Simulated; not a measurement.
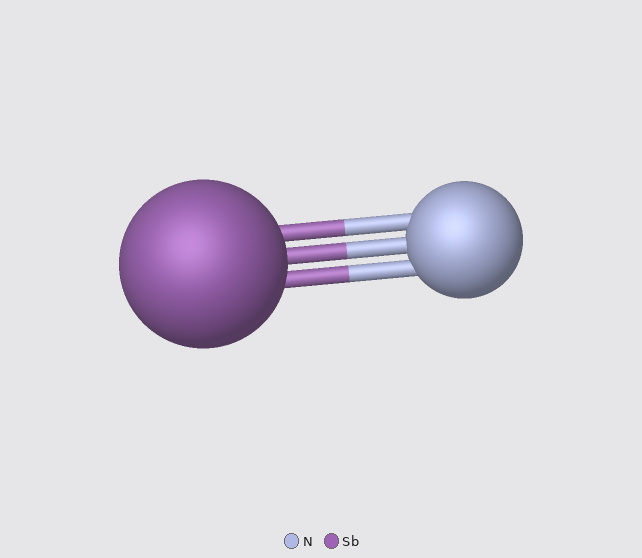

Starting geometry of the run.

Input file:

```yaml
crystal:
  periodic: [false, false, false]
  atoms:
    - {symbol: N, position_ang: [-0.766316, 0.275338, -0.387905]}
    - {symbol: Sb, position_ang: [0.766316, -0.275338, 0.387905]}
basis:
  gaussian: {orbitals: def2-SVP}
hamiltonian: {xc: {name: BLYP}}
md: {timestep: 1 fs, n_steps: 50, ensemble: nvt_langevin, temperature: 700, initial_velocities: maxwell_boltzmann, friction: 0.01, seed: 606}
```

It was started with:

```sh
dft run in.yaml --threads 2 --pin off --events-out ev --progress --plain --max-ram 32768MiB --backend cpu
```

Output (its end):

```
mean field -8022.59955445 eV, -294.8250957127 hartree, gradient 2.1e-5 eV, S^2 0.000000; 0 other end points of the search recorded, 0 dependent functions left out
the calculation of the forces begins
reference -8022.59975943 eV, -294.8251032456 hartree; 15, 15 occupied and 25, 25 virtual orbitals, 488 factors
488 factors; their error is unknown
mean field -8022.59955445 eV, -294.8250957127 hartree, gradient 2.2e-5 eV, S^2 0.000000; 1 other end points of the search recorded, 0 dependent functions left out
the calculation of the forces begins
reference -8022.59975943 eV, -294.8251032456 hartree; 15, 15 occupied and 25, 25 virtual orbitals, 488 factors
md step    50: t =    50.00 fs  T =   500.2 K  F+E_penalty+E_count = -8022.59955445 eV  E_kin = 0.129315 eV  (28 SCF iters)
Total energy: -8022.59975943 eV, -294.8251032456 hartree
Atom 0 at    -0.710239     0.176628    -0.662037 Å, force     1.651717    -0.506623     1.177770 eV/Å
Atom 1 at     0.817659    -0.292016     0.427442 Å, force    -1.651717     0.506623    -1.177770 eV/Å
Dipole moment:     0.526759    -0.161570     0.375610 e Å
```

The calculation finished and met its thresholds.

The calculation behind this (2 atoms in its input) needed 13 s of wall time on 2 threads of AMD EPYC 7R13. The host was shared, and the program was a development build.
